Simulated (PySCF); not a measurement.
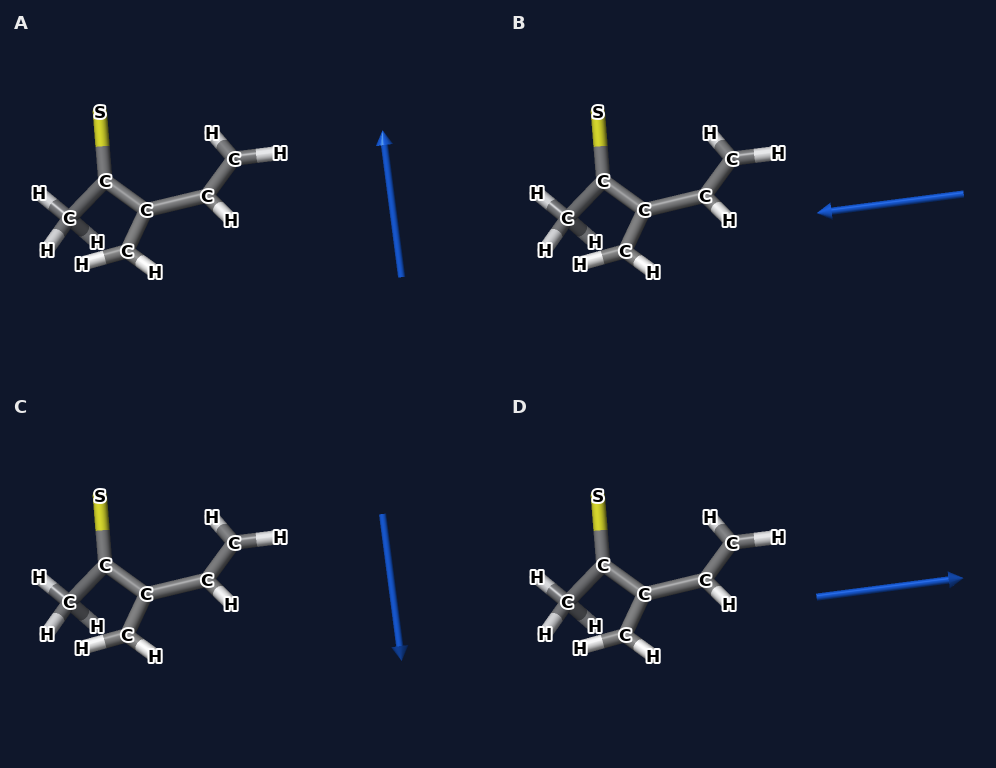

The same molecule four times, each with an arrow. The geometry was computed by an optimisation with PBE0-D3(BJ)/def2-SVP. No frequency run is at hand to confirm it as a minimum. Method: B3LYP/pcJ-1, gas phase (PySCF 2.14.0).

Question: Which arrow points along the dipole moment, from the negative to the positive end?

Answer: C. The dipole moment is 2.49 D.

The B3LYP/pcJ-1 indirect spin-spin coupling run behind this (15 atoms in its input) took 65 s of wall time on one thread (processor not recorded).
